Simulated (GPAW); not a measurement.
Consider CdTe (zinc-blende (ZnTe)1-x(CdTe)x, x = 1, F-43m).

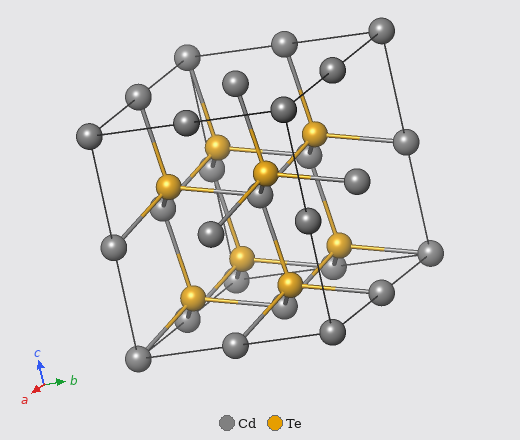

The structure (cadmium grey, tellurium orange). Bonds to atoms that aren't drawn are left out. Some periodic images of atoms are drawn too.

```cif
data_structure
_symmetry_space_group_name_H-M 'P 1'
_symmetry_Int_Tables_number 1
_cell_length_a 9.1655
_cell_length_b 9.1655
_cell_length_c 9.1655
_cell_angle_alpha 60.000
_cell_angle_beta 60.000
_cell_angle_gamma 60.000
_cell_volume 544.45
loop_
_atom_site_label
_atom_site_type_symbol
_atom_site_fract_x
_atom_site_fract_y
_atom_site_fract_z
_atom_site_occupancy
Cd1 Cd 0.00000 0.00000 0.00000 1
Te2 Te 0.12500 0.12500 0.12500 1
Cd3 Cd 0.00000 0.00000 0.50000 1
Te4 Te 0.12500 0.12500 0.62500 1
Cd5 Cd 0.00000 0.50000 0.00000 1
Te6 Te 0.12500 0.62500 0.12500 1
Cd7 Cd 0.00000 0.50000 0.50000 1
Te8 Te 0.12500 0.62500 0.62500 1
Cd9 Cd 0.50000 0.00000 0.00000 1
Te10 Te 0.62500 0.12500 0.12500 1
Cd11 Cd 0.50000 0.00000 0.50000 1
Te12 Te 0.62500 0.12500 0.62500 1
Cd13 Cd 0.50000 0.50000 0.00000 1
Te14 Te 0.62500 0.62500 0.12500 1
Cd15 Cd 0.50000 0.50000 0.50000 1
Te16 Te 0.62500 0.62500 0.62500 1
```

Absorber: atom 2, with 4 Cd at 2.81 Å (tetrahedral). Method: GPAW, LDA, excited-electron core hole (neutral cell), 16-atom cell with 9.2 Å between holes, 3×3×3 k points, dipole transitions, Gaussian full width 9.89 eV.

Question: What does the Te K edge look like?

Main maxima up to 24 eV above the zero (height): 6.8 eV (1.12). A K edge sees empty p states on the absorber. 

The Te K spectrum (energy from the bottom of the conduction band, which holds the excited electron; intensity scaled to a mean of 1 over the first 20 eV):

| E (eV) | intensity |
| --- | --- |
| -2.0 | 0.34 |
| -0.5 | 0.51 |
| 1.0 | 0.70 |
| 2.5 | 0.88 |
| 4.0 | 1.02 |
| 5.5 | 1.10 |
| 7.0 | 1.12 |
| 8.5 | 1.10 |
| 10.0 | 1.06 |
| 11.5 | 1.02 |
| 13.0 | 1.00 |
| 14.5 | 1.00 |
| 16.0 | 1.01 |
| 17.5 | 1.02 |
| 19.0 | 1.03 |
| 20.5 | 1.03 |
| 22.0 | 1.02 |
| 23.5 | 1.02 |
| 25.0 | 1.03 |
| 26.5 | 1.04 |
| 28.0 | 1.04 |
| 29.5 | 1.02 |

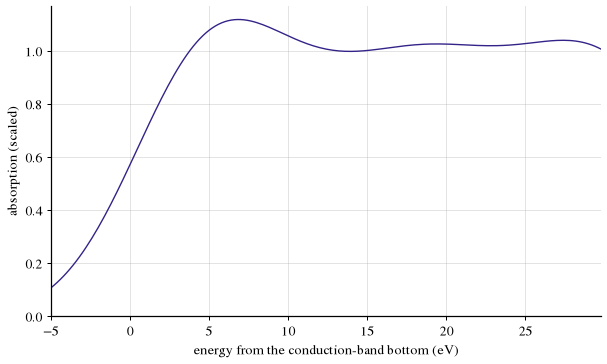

The Te K edge.

The script folds with a Gaussian, whereas the core hole's own line is a Lorentzian, so the onset is too steep and the first peak too high. Lifetime broadening is put in by hand, and intensities beyond about 20 eV depend on it and on the partial waves.

Wall times of the underlying runs (GPAW, LDA, CdTe, 16 atoms, cutoff 400 eV), all on 4 MPI ranks of Arm Neoverse V2, shared host:

| run | k-mesh | spectrum's k-mesh | empty bands | core hole | wall time |
| --- | --- | --- | --- | --- | --- |
| SCF | 4×4×4 | – | – | – | 1.9 min |
| core-level spectrum | 3×3×3 | 3×3×3 | 277 | XCH | 4.8 min |

[Banner, clock and machine lines of the logs are left out without a mark of their own.]

[Logs are printed without paths, hosts, clocks, repeated set-up lines and the standing remarks that a program may print on its own settings, such as how far it seeks lower states.]

[Hosts, paths, dates, database ids (printed as entryN), source tags and the programs' standing remarks are cut or masked in the printed files.]

[Lists of maxima count a maximum above −3 eV only where it reaches 4 % of the highest in the window and stands out from its surroundings by 2 % of it (1.5 % where it reaches 55 %); shoulders and weaker maxima are passed over, and of the rest the first, up to two pre-edge ones and the few strongest are named.]
